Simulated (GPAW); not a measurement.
# Mg: crystal density minus free atoms

Mg (space group P6₃/mmc, No. 194), a = 3.190 Å and c = 5.188 Å. Plotted is the PBE density from GPAW (a 450 eV cutoff and 8 × 8 × 5 k-points) minus the superposed densities of free spherical atoms, in a plane that holds the shortest Mg–Mg distance. The cell and the atoms were relaxed with PBE first. Red marks more electrons than in the free atoms, blue fewer; grey discs hide the 0.65 Å about each nucleus in or near the plane.

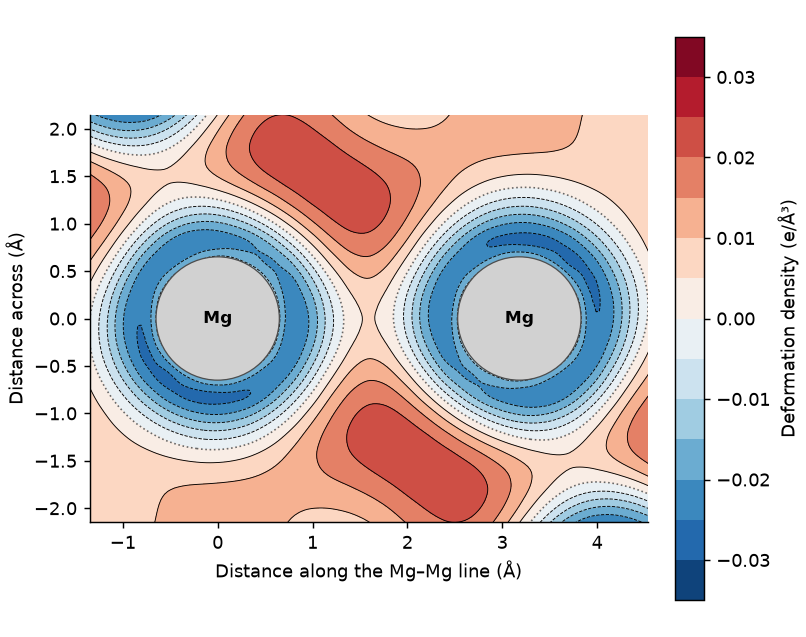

The two atoms are 3.18 Å apart, and the deformation density between them is highest about halfway, at 0.006 e/Å³. There is no strong ridge between the nuclei, as is usual for metals, whose bonding electrons are spread over the whole crystal.

Values given without a source come from calculations.

Run time: 6.6 s on 4 MPI ranks of Intel Xeon Platinum 8259CL at 2.50GHz (Skylake/Cascade Lake), shared host (GPAW, SCF and density, PBE, Mg, 2 atoms, k-mesh 8×8×5, cutoff 450 eV).
